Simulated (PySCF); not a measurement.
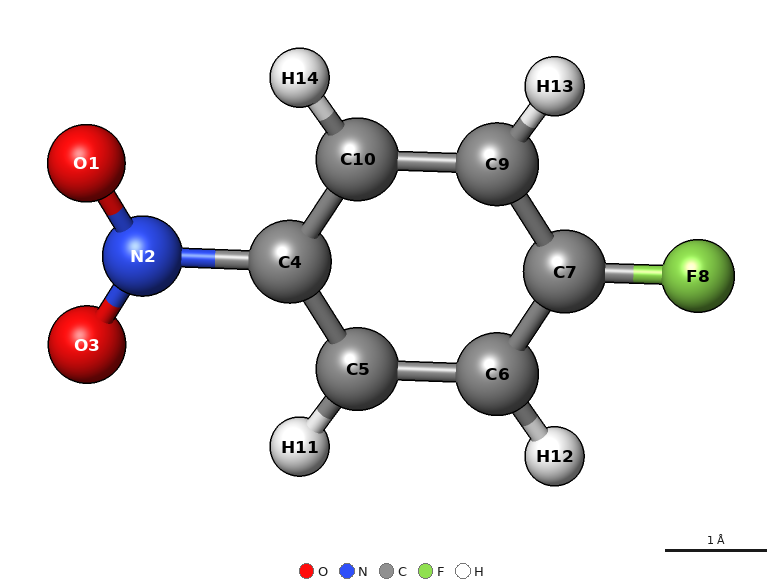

Orthographic view with a scale bar. Computed geometry: PBE0-D3(BJ)/def2-SVP optimisation. No frequency run is at hand to confirm it as a minimum.

Reconstruct the coordinates (Å) as seen: x to the right, y up, z towards the viewer, origin at the mean of the atomic positions.

```xyz
14
C6H4FNO2
O   -2.89   1.01   0.41
N   -2.33   0.09  -0.14
O   -2.89  -0.79  -0.77
C   -0.87   0.03  -0.05
C   -0.20  -1.04  -0.64
C    1.19  -1.09  -0.56
C    1.86  -0.07   0.11
F    3.18  -0.11   0.18
C    1.19   1.00   0.70
C   -0.20   1.05   0.62
H   -0.77  -1.81  -1.16
H    1.76  -1.90  -1.01
H    1.76   1.77   1.22
H   -0.77   1.86   1.07
```

Time and hardware: the PBE0-D3(BJ)/def2-SVP geometry optimisation behind this (14 atoms in its input) took 1.7 min on one thread of Arm Neoverse V1, with a peak memory of 0.64 GiB. The host was shared with other jobs, which can slow a run.
